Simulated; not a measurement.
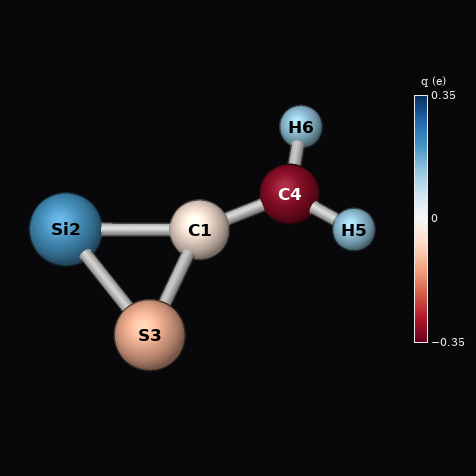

Atoms are coloured by their Mulliken charges. Computed geometry: PBE0-D4/def2-TZVP optimisation. No frequency run is at hand to confirm it as a minimum. Properties computed with RKS PBE0-D4/def2-TZVP.

Give the Mulliken charges atom by atom.

```csv
atom,value (e)
C1,−0.05
Si2,0.21
S3,−0.12
C4,−0.31
H5,0.14
H6,0.14
```

Mulliken values depend strongly on the basis set and can even reverse the polarity of a bond.

Timing: the PBE0-D4/def2-TZVP run behind this (6 atoms in its input) took 26 s of wall time on 2 threads of Arm Neoverse V1. The host was shared with other jobs. The program was a development build.
